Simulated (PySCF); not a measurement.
Input file:

```
{"job": {"kind": "nmr", "xc": "PBE0", "basis": "pcSseg-1"}, "charge": 0, "multiplicity": 1}
C      3.247359    -0.288321    -0.404673
N      2.110816    -0.415160    -0.918240
C      0.929798    -0.010104    -0.344503
C      0.703736     1.240241     0.093603
Si    -1.023118     1.696591     0.645098
C     -1.857929     0.017197     0.344170
C     -1.436298    -0.480151    -1.046930
C     -0.164629    -1.039007    -0.382936
C     -0.948579    -1.068594     0.939565
H      3.429503     0.095948     0.602703
H      4.109212    -0.592947    -0.981703
H      1.515279     1.954219     0.059923
H     -1.642227     2.744740    -0.173824
H     -1.061062     2.047363     2.070841
H     -2.918616    -0.046983     0.583289
H     -2.077545    -1.278527    -1.420737
H     -1.289148     0.261529    -1.830877
H      0.222853    -1.985714    -0.762671
H     -1.463376    -2.018873     1.081670
H     -0.391176    -0.822769     1.843196
```

Launched as:

```sh
OMP_NUM_THREADS=1 python probes_run.py task.json out
```

Geometry: GFN2-xTB.

The calculation used PBE0/pcSseg-1, SCF density, gas phase, non-relativistic in PySCF 2.14.0.

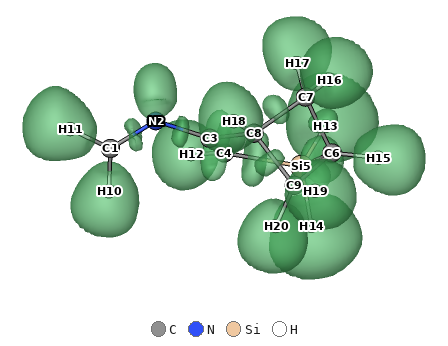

C7H11NSi. Isosurface of the electron localisation function at 0.85 (green), seen from one side. Only the valence region is drawn (cores and ρ < 0.01 e/Å³ removed).

> Describe the localisation domains.

At this value the surface marks out six regions between bonded C–C atoms (shared pairs), two regions between bonded C–N atoms (shared pairs), two regions between bonded C–Si atoms (shared pairs), eleven regions around hydrogen nuclei and one lobe on N, pointing away from the bonds (lone pairs).

Values along some short contacts:
C–N (1.25 Å): the ELF peaks at about 0.90 between the atoms; a short, multiple covalent bond. C–C (1.34 Å): the ELF peaks at about 0.90 between the atoms; a short, multiple covalent bond.

The PBE0/pcSseg-1 NMR shielding run behind this (20 atoms in its input) took 87 s on one thread of Arm Neoverse N1, with a peak memory of 1 GiB. The host was shared, so the time is rough.
